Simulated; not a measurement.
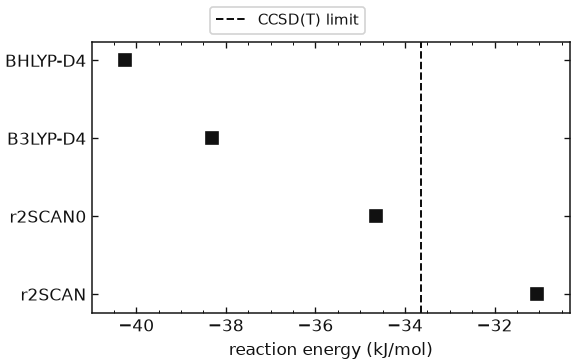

Electronic reaction energy of C₃H₅F₃O (COC(F)(F)CF) + H₂ ([H][H]) → C₂H₄F₂O (COC(F)F) + CH₃F (CF) (SMILES in brackets) at several levels (functionals in def2-TZVPP unless a basis is named), isolated molecules at PBE0-D4 triple-zeta geometries, minima by their frequencies, no zero-point or thermal terms. The line is frozen-core CCSD(T) at the basis limit (MP2 extrapolated from triple and quadruple zeta, plus CCSD(T) less MP2 in a smaller set). No dispersion term is added to r2SCAN0 and r2SCAN.

Question: What range do the values span, the line included?

Answer: From −40.2 kJ/mol (BHLYP-D4) to −31.1 kJ/mol (r2SCAN).

Question: Give the values.

Answer:
```tsv
level	kJ/mol	less CCSD(T) limit
BHLYP-D4	−40.2	−6.6
B3LYP-D4	−38.3	−4.7
r2SCAN0	−34.6	−1.0
r2SCAN	−31.1	2.6
CCSD(T) limit	−33.6	0.0
```

Caveats: one conformer of each flexible molecule.
